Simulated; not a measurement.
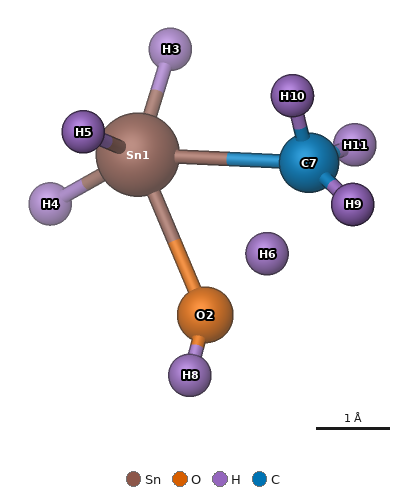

Fig. 1: The starting structure (ball-and-stick view, seen at a tilt; atoms are numbered from 1 in the order of the input). Sticks mark near contacts. Bond lengths as drawn: C–H 1.09 Å, C–Sn 2.51 Å, H–O 0.96 Å, H–Sn 1.71 to 1.74 Å and O–Sn 2.40 Å.

**CH8OSn: geometry relaxation (part 1 of 2)**

System: CH8OSn.
Method: RKS revPBE-D4/def2-mTZVP.

The input holds or restrains some coordinates. It belongs to a series of runs on one base structure; here: pulled along the bonds that form and break, towards end B. Figures and captions count atoms from 1; the log counts them from 0 in places.

The input
```yaml
crystal:
  periodic: [false, false, false]
  atoms:
    - { symbol: Sn, position_ang: [-0.5398, 1.1802, 0.048] }
    - { symbol: O, position_ang: [-0.0165, -0.5018, 1.6743] }
    - { symbol: H, position_ang: [-1.5747, 1.25, -1.3441] }
    - { symbol: H, position_ang: [-1.4798, 1.9417, 1.2627] }
    - { symbol: H, position_ang: [0.8767, 2.1216, -0.132] }
    - { symbol: H, position_ang: [0.3254, -0.9229, 0.5187] }
    - { symbol: C, position_ang: [0.3894, -0.9547, -0.8769] }
    - { symbol: H, position_ang: [0.5176, -0.5883, 2.4628] }
    - { symbol: H, position_ang: [1.1934, -1.6662, -0.676] }
    - { symbol: H, position_ang: [0.7748, -0.346, -1.695] }
    - { symbol: H, position_ang: [-0.4664, -1.5136, -1.2425] }
basis:
  gaussian: { orbitals: def2-mTZVP }
hamiltonian:
  xc: revpbe
  dispersion: d4
relax:
  f_tol: 0.15
  max_steps: 25
  restrain:
    - { distance: [0, 6], at: 2.15, k: 30.0 }
    - { distance: [5, 1], at: 0.97, k: 30.0 }
    - { distance: [0, 1], at: 3.35, k: 30.0 }
    - { distance: [5, 6], at: 2.37, k: 30.0 }
output:
  orbitals: {}
```

Machine: 2 threads of Intel Xeon @ 2.80GHz (Skylake/Cascade Lake), 24 GiB of memory available, shared host.

Launched with:
```bash
dft run input.yaml --threads 2 --pin off --max-ram 3072MiB --backend cpu --events-out ev --progress --plain --runs-dir out
```

Log
```
The last accepted step is kept in [file] (removed where the run ends without a failure and the disk answers)
Engine: dft, x86_64-unknown-linux-gnu
Functional definition: revPBE
  parameter kappa = 1.245
  parameter beta = 0.06672455060314922
  exchange = pbe_x(kappa = kappa, mu = beta*pi^2/3)
  correlation = pbe_c(beta = beta)
1065 factors; their error is unknown
mean field evaluation 1: about -9031.1995 eV, gradient 8.2e1 eV
mean field evaluation 2: about -8949.0900 eV, gradient 1.8e2 eV
mean field evaluation 4: about -9043.6104 eV, gradient 2.1e1 eV
mean field evaluation 8: about -9044.6069 eV, gradient 1.1e-1 eV
mean field evaluation 16: about -9044.5706 eV, gradient 2.6e-3 eV
mean field -9044.57061586 eV, -332.3818395027 hartree, gradient 1.2e-5 eV, S^2 0.000000; 0 other end points of the search recorded, 0 dependent functions left out
the calculation of the forces begins
reference -9044.57068515 eV, -332.3818420490 hartree; 22, 22 occupied and 81, 81 virtual orbitals, 1065 factors
relax step   1: F+E_penalty+E_count = -9045.10539914 eV  Δ(F+E_penalty+E_count) = +0.000e0 eV  max|allowed force component| = 2.003e0 eV/Å  E_restraint = 31.10200400 eV  max|allowed force component, restraints' pulls added| = 3.839e1 eV/Å  Δτ_max = 0.0000 Å  (30 SCF iters, accepted)
  distance Sn 0 - C 6 = 2.5053 Å
  distance H 5 - O 1 = 1.2766 Å
  distance Sn 0 - O 1 = 2.3975 Å
  distance H 5 - C 6 = 1.3974 Å
these checks for a lower state are left out or cut short: starts, cluster_reference, orbital_swaps, neighbouring_geometries, increment
1065 factors; their error is unknown
mean field -9044.49710496 eV, -332.3791380268 hartree, gradient 1.1e-5 eV, S^2 0.000000; 0 other end points of the search recorded, 0 dependent functions left out
[... from here on the field's lines of each further geometry are left out, up to the last ...]
relax step   2: F+E_penalty+E_count = -9045.01942298 eV  Δ(F+E_penalty+E_count) = +8.598e-2 eV  max|allowed force component| = 4.267e0 eV/Å  E_restraint = 15.33481954 eV  max|allowed force component, restraints' pulls added| = 2.751e1 eV/Å  Δτ_max = 0.1948 Å  (36 SCF iters, accepted)
relax step   3: F+E_penalty+E_count = -9045.02529131 eV  Δ(F+E_penalty+E_count) = -5.868e-3 eV  max|allowed force component| = 4.379e0 eV/Å  E_restraint = 6.52684481 eV  max|allowed force component, restraints' pulls added| = 1.320e1 eV/Å  Δτ_max = 0.1947 Å  (36 SCF iters, accepted)
relax step   4: F+E_penalty+E_count = -9045.34539330 eV  Δ(F+E_penalty+E_count) = -3.201e-1 eV  max|allowed force component| = 3.766e0 eV/Å  E_restraint = 1.47128746 eV  max|allowed force component, restraints' pulls added| = 7.185e0 eV/Å  Δτ_max = 0.1948 Å  (36 SCF iters, accepted)
relax step   5: F+E_penalty+E_count = -9046.03350370 eV  Δ(F+E_penalty+E_count) = -6.881e-1 eV  max|allowed force component| = 2.447e0 eV/Å  E_restraint = 0.10232283 eV  max|allowed force component, restraints' pulls added| = 2.333e0 eV/Å  Δτ_max = 0.1946 Å  (36 SCF iters, accepted)
relax step   6: F+E_penalty+E_count = -9046.50100966 eV  Δ(F+E_penalty+E_count) = -4.675e-1 eV  max|allowed force component| = 1.428e0 eV/Å  E_restraint = 0.01219796 eV  max|allowed force component, restraints' pulls added| = 1.307e0 eV/Å  Δτ_max = 0.1945 Å  (29 SCF iters, accepted)
relax step   7: F+E_penalty+E_count = -9046.69162170 eV  Δ(F+E_penalty+E_count) = -1.906e-1 eV  max|allowed force component| = 9.263e-1 eV/Å  E_restraint = 0.00523936 eV  max|allowed force component, restraints' pulls added| = 9.082e-1 eV/Å  Δτ_max = 0.1998 Å  (28 SCF iters, accepted)
relax step   8: F+E_penalty+E_count = -9046.79969595 eV  Δ(F+E_penalty+E_count) = -1.081e-1 eV  max|allowed force component| = 5.779e-1 eV/Å  E_restraint = 0.00291753 eV  max|allowed force component, restraints' pulls added| = 2.952e-1 eV/Å  Δτ_max = 0.1999 Å  (27 SCF iters, accepted)
relax step   9: F+E_penalty+E_count = -9046.82844311 eV  Δ(F+E_penalty+E_count) = -2.875e-2 eV  max|allowed force component| = 4.157e-1 eV/Å  E_restraint = 0.00205288 eV  max|allowed force component, restraints' pulls added| = 2.376e-1 eV/Å  Δτ_max = 0.1472 Å  (28 SCF iters, accepted)
relax step  10: F+E_penalty+E_count = -9046.83299569 eV  Δ(F+E_penalty+E_count) = -4.553e-3 eV  max|allowed force component| = 1.081e0 eV/Å  E_restraint = 0.00403298 eV  max|allowed force component, restraints' pulls added| = 1.215e0 eV/Å  Δτ_max = 0.1959 Å  (28 SCF iters, accepted)
relax step  11: F+E_penalty+E_count = -9046.88777802 eV  Δ(F+E_penalty+E_count) = -5.478e-2 eV  max|allowed force component| = 3.030e-1 eV/Å  E_restraint = 0.00215550 eV  max|allowed force component, restraints' pulls added| = 2.748e-1 eV/Å  Δτ_max = 0.2000 Å  (27 SCF iters, accepted)
relax step  12: F+E_penalty+E_count = -9046.90951456 eV  Δ(F+E_penalty+E_count) = -2.174e-2 eV  max|allowed force component| = 2.657e-1 eV/Å  E_restraint = 0.00266950 eV  max|allowed force component, restraints' pulls added| = 3.282e-1 eV/Å  Δτ_max = 0.2000 Å  (28 SCF iters, accepted)
relax step  13: F+E_penalty+E_count = -9046.90972246 eV  Δ(F+E_penalty+E_count) = -2.079e-4 eV  max|allowed force component| = 2.632e-1 eV/Å  E_restraint = 0.00278541 eV  max|allowed force component, restraints' pulls added| = 2.171e-1 eV/Å  Δτ_max = 0.0251 Å  (31 SCF iters, accepted)
relax step  14: F+E_penalty+E_count = -9046.89547330 eV  Δ(F+E_penalty+E_count) = +1.425e-2 eV  max|allowed force component| = 8.025e-1 eV/Å  E_restraint = 0.00587179 eV  max|allowed force component, restraints' pulls added| = 8.087e-1 eV/Å  Δτ_max = 0.1951 Å  (28 SCF iters, rejected (line search))
the calculation of the forces begins
reference -9046.43831752 eV, -332.4504762727 hartree; 22, 22 occupied and 81, 81 virtual orbitals, 1065 factors
relax step  15: F+E_penalty+E_count = -9046.91612028 eV  Δ(F+E_penalty+E_count) = -6.398e-3 eV  max|allowed force component| = 2.824e-1 eV/Å  E_restraint = 0.00204575 eV  max|allowed force component, restraints' pulls added| = 5.594e-2 eV/Å  Δτ_max = 0.0972 Å  (29 SCF iters, accepted)
  distance Sn 0 - C 6 = 2.1595 Å
  distance H 5 - O 1 = 0.9741 Å
  distance Sn 0 - O 1 = 3.3498 Å
  distance H 5 - C 6 = 2.3755 Å
1065 factors; their error is unknown
mean field evaluation 128: about -9046.4382 eV, gradient 2.3e-5 eV
```

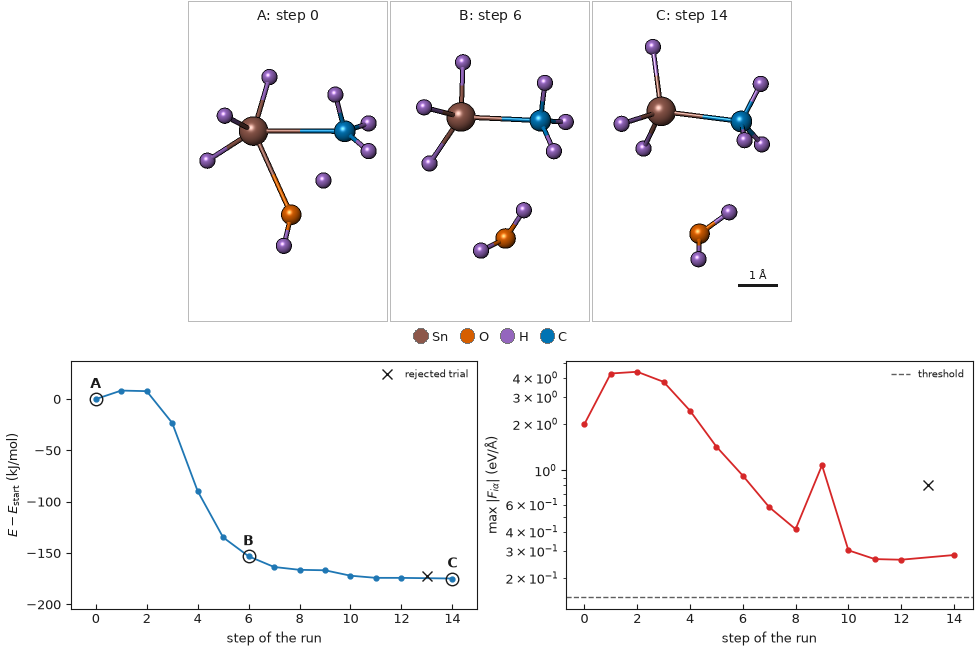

Fig. 2: Frames of the restrained relaxation (ball-and-stick view, seen at a tilt) above the curves, on which the letters mark them (the first geometry is step 0 here and step 1 in the log).

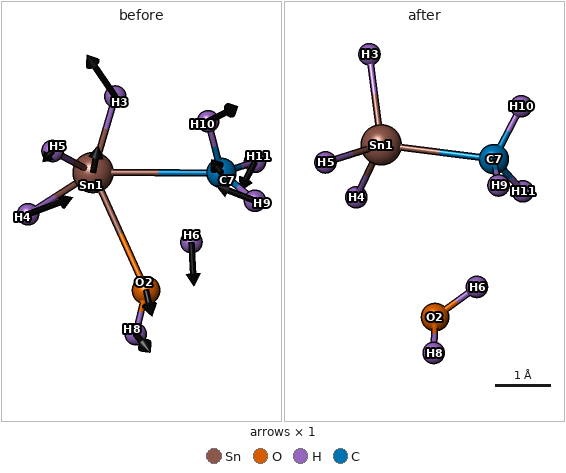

Fig. 3: Before (left) and after (right) the restrained relaxation, at one scale (ball-and-stick view, seen at a tilt). The black arrows give the displacements, at true length. The energy falls by 174.7 kJ/mol in 14 geometry steps. The largest force component goes from 2 to 0.28 eV/Å. The line search rejected the trial step at point 13 (counted from 0) and went back. H3 moves most after the best rigid fit: 1.11 Å. Largest moves by element: H 1.11 Å, O 0.54 Å, Sn 0.53 Å, C 0.39 Å. Among the contacts that change: Sn1–O2 2.397 → 3.350 Å, Sn1–C7 2.505 → 2.159 Å, O2–H6 1.277 → 0.974 Å, O2–H8 0.956 → 0.975 Å. New bonds form: O2–H6 (1.28 → 0.97 Å). Among the angles that change: H4–Sn1–C7 147.5° → 112.5°, Sn1–C7–H9 139.5° → 110.6°, Sn1–C7–H10 86.1° → 110.4°. (Atoms are counted from 1 in the order of the input.)

```
mean field -9046.43824923 eV, -332.4504737633 hartree, gradient 2.3e-5 eV, S^2 0.000000; 1 other end points of the search recorded, 0 dependent functions left out
the calculation of the forces begins
reference -9046.43831752 eV, -332.4504762727 hartree; 22, 22 occupied and 81, 81 virtual orbitals, 1065 factors
Total energy: -9046.91618856 eV, -332.4680377096 hartree
Atom 0 at    -0.526061     1.271021    -0.477625 Å, force    -0.114355     0.282373     0.030057 eV/Å
Atom 1 at     0.195150    -0.764028     2.083497 Å, force    -0.006846     0.047850     0.089821 eV/Å
Atom 2 at    -1.100938     2.036291    -1.927138 Å, force     0.000812     0.016255    -0.007016 eV/Å
Atom 3 at    -1.833619     1.213689     0.643688 Å, force     0.003086    -0.011890    -0.003102 eV/Å
Atom 4 at     0.766236     2.234633     0.145899 Å, force     0.001312    -0.016548     0.015723 eV/Å
Atom 5 at     0.427866    -1.253170     1.273948 Å, force     0.049226    -0.085918     0.080357 eV/Å
Atom 6 at     0.183824    -0.694480    -1.021939 Å, force     0.043711    -0.261481    -0.174010 eV/Å
Atom 7 at     0.955600    -0.909941     2.676282 Å, force    -0.012833     0.004584    -0.018267 eV/Å
Atom 8 at     1.203039    -0.855429    -0.644367 Å, force     0.019517    -0.018076    -0.012828 eV/Å
Atom 9 at     0.214973    -0.800721    -2.114817 Å, force     0.003846     0.029336    -0.001522 eV/Å
Atom 10 at    -0.485969    -1.477864    -0.637427 Å, force     0.012524     0.013515     0.000787 eV/Å
Dipole moment:     0.345913    -0.341616    -0.017319 e Å
```

Trajectory as extended XYZ (Å, eV, eV/Å), 10 of the 15 frames kept, from step=1 to step=15
```
11
Properties=species:S:1:pos:R:3:forces:R:3 step=1 energy=-9045.10540
Sn   -0.5398    1.1802    0.0480    0.2664  -0.2770   0.4066
O    -0.0165   -0.5018    1.6743   -0.8182  -0.1684  -2.0025
H    -1.5747    1.2500   -1.3441    0.0243  -0.1706  -0.1443
H    -1.4798    1.9417    1.2627   -0.1914  -0.0390   0.2979
H     0.8767    2.1216   -0.1320    0.2599   0.0563  -0.1139
H     0.3254   -0.9229    0.5187   -0.1535   0.7689   0.9272
C     0.3894   -0.9547   -0.8769   -0.3354   0.0324   0.0999
H     0.5176   -0.5883    2.4628    0.7476   0.0662   0.7832
H     1.1934   -1.6662   -0.6760    0.3691  -0.3262   0.0636
H     0.7748   -0.3460   -1.6950    0.1392   0.2828  -0.1473
H    -0.4664   -1.5136   -1.2425   -0.3080  -0.2252  -0.1702
```

Timing: the revPBE-D4/def2-mTZVP relaxation behind this (11 atoms in its input) took 28 s on 2 threads of Intel Xeon at 2.8 GHz (Skylake/Cascade Lake). The machine was shared, and the program was a development build.
